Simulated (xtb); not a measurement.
## Run report: C₂H₆S₂, geometry relaxation (part 1 of 2)

System: C₂H₆S₂.
Method: GFN-FF, ALPB solvent benzene (xtb 6.7.1).

The geometry comes from this level: GFN2-xTB.

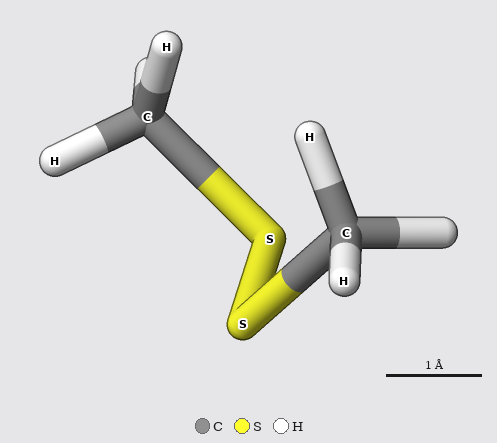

Figure 1. The structure as given in the input (stick view, seen at a tilt). Bond lengths as drawn: C–H 1.08 to 1.09 Å, C–S 1.83 Å and S–S 2.03 Å.

### Input (geom.xyz)
```
10

C     -0.320360    -1.810420     0.466490
S      1.209990    -0.931560    -0.002930
S      0.928110     0.903360     0.810590
C      0.110250     1.813190    -0.545480
H     -0.192830    -2.835220     0.135970
H     -0.438820    -1.772230     1.544240
H     -1.171930    -1.359340    -0.033130
H      0.721880     1.748080    -1.439210
H     -0.878580     1.401160    -0.721710
H      0.032300     2.842990    -0.214840
```

### File detailed.inp
```
$gbsa
   gbsagrid=vtight
$end
```

Run on 1 thread of AMD EPYC (Zen 5), 176 GiB of memory available, shared host.

Launch command:
```bash
xtb geom.xyz --alpb benzene --gff --json -o loose -I detailed.inp --parallel 1 | tee geom.out
```

### What the program printed
```
* xtb version 6.7.1
   ID    Z sym.   atoms
    1    6 C      1, 4
    2   16 S      2, 3
    3    1 H      5-10

           -------------------------------------------------
          |                Calculation Setup                |
           -------------------------------------------------

          program call               : xtb geom.xyz --alpb benzene --gff --json -o loose -I detailed.inp --parallel 1
          coordinate file            : geom.xyz
          omp threads                :                     1

########################################################################
[WARNING] Please study the warnings concerning your input carefully
-1- readin_getIntValue: could not parse 'vtight'
########################################################################

          ==================== Thresholds ====================
          CN  :   150.00000
          rep :   500.00000
          disp:  2500.00000
          HB1 :   250.00000
          HB2 :   450.00000

          Pauling EN used:
          Z : 1  EN :  2.20
          Z : 6  EN :  2.55
          Z :16  EN :  2.58
          electric field strengths (au): 0.000

           -------------------------------------------------
          |           Force Field Initialization            |
           -------------------------------------------------

          distances ...
          ----------------------------------------
          generating topology and atomic info file ...
          pair mat ...
          computing topology distances matrix with Floyd-Warshall algo ...
          making topology EEQ charges ...
          #fragments for EEQ constrain: 1
          ----------------------------------------
          generating topology and atomic info file ...
          pair mat ...
          computing topology distances matrix with Floyd-Warshall algo ...
          making topology EEQ charges ...
          #fragments for EEQ constrain: 1
          rings ...
          # BATM   26
          # H in HB   0

  atom   neighbors  erfCN metchar sp-hybrid imet pi  qest     coordinates
    1  C       4    3.49   0.00         3    0    0  -0.045   -0.605393   -3.421198    0.881538
    2  S       2    1.92   0.00         3    0    0  -0.066    2.286550   -1.760393   -0.005537
    3  S       2    1.92   0.00         3    0    0  -0.066    1.753874    1.707103    1.531793
    4  C       4    3.49   0.00         3    0    0  -0.045    0.208342    3.426433   -1.030808
    5  H       1    0.97   0.00         0    0    0   0.037   -0.364396   -5.357789    0.256946
    6  H       1    0.97   0.00         0    0    0   0.037   -0.829250   -3.349029    2.918191
    7  H       1    0.97   0.00         0    0    0   0.037   -2.214627   -2.568780   -0.062607
    8  H       1    0.97   0.00         0    0    0   0.037    1.364155    3.303392   -2.719713
    9  H       1    0.97   0.00         0    0    0   0.037   -1.660276    2.647809   -1.363834
   10  H       1    0.97   0.00         0    0    0   0.037    0.061038    5.372472   -0.405989

          #atoms :   10
          #bonds :   9
          #angl  :   14
          #tors  :   8
          #nmol  :   1
          #optfrag :   1
           -------------------------------------------------
          |                   G F N - F F                   |
          |          A general generic force-field          |
          |                  Version 1.0.3                  |
           -------------------------------------------------
      * Solvation model:               ALPB
        Solvent                        benzene
        Parameter file                 internal GFN-FF/ALPB
        Dielectric constant                7.0000E+00
        Reference state                gsolv [1 M gas/solution]
        Free energy shift                  3.7693E-03 Eh       2.3652E+00 kcal/mol
        Temperature                        2.9815E+02 K
        Density                            8.6700E-01 kg/L
        Solvent mass                       7.8110E+01 g/mol
        Interaction kernel             P16
        Born radius scaling (c1)           1.8034E+00
        Born radii integrator          GBOBC
        Born offset                        0.0000E+00 a0       0.0000E+00 AA
        H-bond correction              false
        Ion screening                  false
        Surface tension                    1.0000E-05 Eh       1.5569E+01 dyn/cm
        Grid points                               230 per atom
          Number of HB bonds (bound hydrogen)     0
          Number of HB bonds (unbound hydrogen)   0
          Number of XB bonds                      0

 E+G (total)                   0 d,  0 h,  0 min,  0.000 sec
 distance/D3 list               ...        0 min,  0.000 sec (  0.496%)
 non bonded repulsion           ...        0 min,  0.000 sec (  5.406%)
 dCN                            ...        0 min,  0.000 sec (  2.051%)
 EEQ energy and q               ...        0 min,  0.000 sec (  5.051%)
 D3                             ...        0 min,  0.000 sec (  5.428%)
 EEQ gradient                   ...        0 min,  0.000 sec (  9.419%)
 bonds                          ...        0 min,  0.000 sec (  4.142%)
 bend and torsion               ...        0 min,  0.000 sec (  6.017%)
 bonded ATM                     ...        0 min,  0.000 sec (  6.657%)
 HB/XB (incl list setup)        ...        0 min,  0.000 sec (  4.038%)
 GBSA                           ...        0 min,  0.000 sec ( 54.550%)

         :::::::::::::::::::::::::::::::::::::::::::::::::::::
         ::                     SUMMARY                     ::
         :::::::::::::::::::::::::::::::::::::::::::::::::::::
         :: total energy              -1.236915041597 Eh    ::
         :: total w/o Gsolv           -1.228591366372 Eh    ::
         :: total w/o Gsasa/hb        -1.228952743376 Eh    ::
         :: gradient norm              0.048015786733 Eh/a0 ::
         ::.................................................::
         :: bond energy               -1.276415246929 Eh    ::
         :: angle energy               0.004870134327 Eh    ::
         :: torsion energy            -0.000134632684 Eh    ::
         :: repulsion energy           0.054598859536 Eh    ::
         :: electrostat energy        -0.006253546435 Eh    ::
         :: dispersion energy         -0.004954648437 Eh    ::
         :: HB energy                  0.000000000000 Eh    ::
         :: XB energy                  0.000000000000 Eh    ::
         :: bonded atm energy         -0.000302285751 Eh    ::
         :: external energy            0.000000000000 Eh    ::
         :: -> Gsolv                  -0.008323675225 Eh    ::
         ::    -> Gborn               -0.000361377004 Eh    ::
         ::    -> Gsasa               -0.011731555208 Eh    ::
         ::    -> Ghb                  0.000000000000 Eh    ::
         ::    -> Gshift               0.003769256986 Eh    ::
         :: add. restraining           0.000000000000 Eh    ::
         :: total charge              -0.000000000000 e     ::
         :::::::::::::::::::::::::::::::::::::::::::::::::::::

      -----------------------------------------------------------
     |                   =====================                   |
     |                        A N C O P T                        |
     |                   =====================                   |
     |               Approximate Normal Coordinate               |
     |                Rational Function Optimizer                |
      -----------------------------------------------------------
      -----------------------------------------------------------
     |                   =====================                   |
     |                        A N C O P T                        |
     |                   =====================                   |
     |               Approximate Normal Coordinate               |
     |                Rational Function Optimizer                |
      -----------------------------------------------------------

          ...................................................
          :                      SETUP                      :
          :.................................................:
          :   optimization level             loose          :
          :   max. optcycles                   200          :
          :   ANC micro-cycles                  20          :
          :   degrees of freedom                24          :
          :.................................................:
          :   RF solver                   davidson          :
          :   write xtbopt.log                true          :
          :   linear?                        false          :
          :   energy convergence         0.5000000E-04 Eh   :
          :   grad. convergence          0.4000000E-02 Eh/α :
          :   maxmium RF displ.          1.0000000          :
          :   Hlow (freq-cutoff)         0.1000000E-01      :
          :   Hmax (freq-cutoff)         5.0000000          :
          :   S6 in model hess.         20.0000000          :
          ...................................................

generating ANC from exact Hessian ...
Using GFN-FF Lindh-Hessian
 Shifting diagonal of input Hessian by    9.8404947655686033E-003
 Lowest  eigenvalues of input Hessian
    0.000000    0.000000    0.000000    0.000000    0.000000    0.000000
    0.010000    0.010311    0.010397    0.019531    0.024689    0.098013
    0.147433    0.150494    0.155136    0.255880    0.258764    0.281862
 Highest eigenvalues
    1.290289    1.294635    1.397912    1.398745    1.400765    1.402109

........................................................................
.............................. CYCLE    1 ..............................
........................................................................
     iter. time                 ...        0 min,  0.000 sec
 * total energy  :    -1.2369150 Eh     change        0.0000000E+00 Eh
   gradient norm :     0.0480158 Eh/α   predicted     0.0000000E+00 (   0.00%)
   displ. norm   :     0.1726158 α      lambda       -0.2775952E-02
   maximum displ.:     0.1561811 α      in ANC's #4, #6, #2, ...

........................................................................
.............................. CYCLE    2 ..............................
........................................................................
     iter. time                 ...        0 min,  0.000 sec
 * total energy  :    -1.2391657 Eh     change       -0.2250624E-02 Eh
   gradient norm :     0.0322635 Eh/α   predicted    -0.1429331E-02 ( -36.49%)
   displ. norm   :     0.2540996 α      lambda       -0.3115250E-02
   maximum displ.:     0.1899484 α      in ANC's #4, #2, #1, ...

........................................................................
.............................. CYCLE    3 ..............................
........................................................................
     iter. time                 ...        0 min,  0.000 sec
 * total energy  :    -1.2408544 Eh     change       -0.1688782E-02 Eh
   gradient norm :     0.0064208 Eh/α   predicted    -0.1658195E-02 (  -1.81%)
   displ. norm   :     0.0854765 α      lambda       -0.1380089E-03
   maximum displ.:     0.0687682 α      in ANC's #2, #1, #16, ...

........................................................................
.............................. CYCLE    4 ..............................
........................................................................
     iter. time                 ...        0 min,  0.000 sec
 * total energy  :    -1.2409588 Eh     change       -0.1043672E-03 Eh
   gradient norm :     0.0038548 Eh/α   predicted    -0.6950740E-04 ( -33.40%)
   displ. norm   :     0.1082544 α      lambda       -0.9932138E-04
   maximum displ.:     0.0894005 α      in ANC's #2, #1, #4, ...
```

The xtb run behind this (10 atoms in its input) took 0.03 s (wall time) on one thread of AMD EPYC 9R45 (Zen 5). The machine was shared, so the time is rough.
